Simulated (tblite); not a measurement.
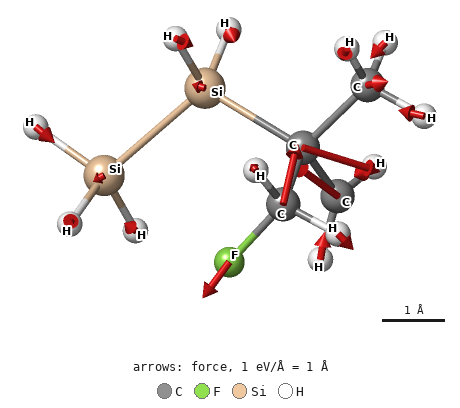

Starting geometry of C₄H₁₂FSi₂ (multiplicity 2) with the computed forces as red arrows. Style: ball-and-stick. Shown at a tilt.

The calculation used tblite, GFN2-xTB geometry optimisation, gas phase. 

Question: What follows when this structure is relaxed?

Answer: It isn't relaxed: the largest force vector, on a C atom, is 1.52 eV/Å. The final displacements have little in common with the starting forces (cosine between the two patterns 0.19). After 106 geometry steps the energy has fallen by 20.6 kJ/mol. The atom that moves furthest after the best rigid fit is an H atom (0.44 Å). By element the largest moves are H 0.44 Å, C 0.18 Å, F 0.15 Å, Si 0.08 Å. Near-neighbour distances that change, for instance: C–C 1.517 → 1.452 Å, C–C 1.549 → 1.523 Å, C–F 1.351 → 1.377 Å, H–Si 1.493 → 1.469 Å. Bond angles that change, for instance: C–C–Si 110.0° → 102.7°, C–Si–H 108.4° → 102.3°, Si–Si–H 110.7° → 115.8°.

Timing: the GFN2-xTB geometry optimisation behind this (19 atoms in its input) took 0.85 s on one thread of Arm Neoverse V1, with a peak memory of 0.18 GiB. The host was shared, so the time is rough.
